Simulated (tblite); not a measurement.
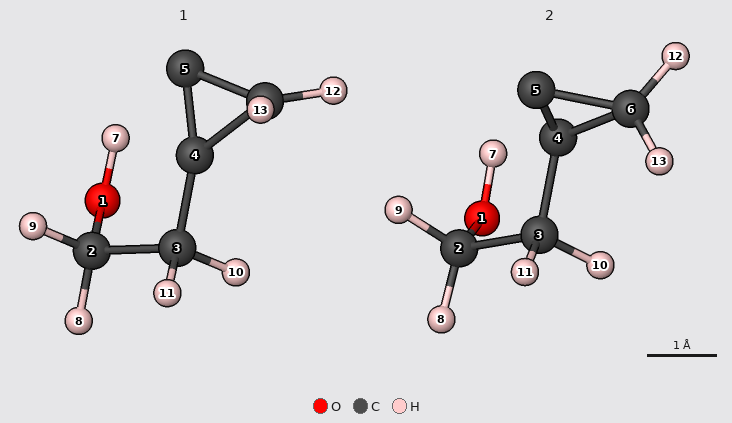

Two geometries of C5H7O (multiplicity 2), drawn at one scale. One is the start of a relaxation, the other its converged end. Style: ball-and-stick. Shown from a free direction.

Level of theory: GFN2-xTB geometry optimisation, gas phase (tblite 0.8.0). 

### Which geometry has the lower energy?

Structure 1 is the relaxed one. The atom that moves furthest after the best rigid fit is H13 (1.05 Å). Largest moves by element: H 1.05 Å, C 0.88 Å, O 0.35 Å. Among the contacts that change: C4–C6 1.495 → 1.584 Å, C5–C6 1.414 → 1.483 Å, O1–C2 1.420 → 1.401 Å, C3–C4 1.479 → 1.460 Å. Among the angles between lasting bonds that change: C3–C4–C5 128.4° → 159.1°, C3–C4–C6 121.5° → 139.7°, C4–C6–H12 114.9° → 118.5°. The energy falls by 1.000 eV in 106 geometry steps. Cost: 0.43 s on 1 thread of Arm Neoverse V2, on a shared host.
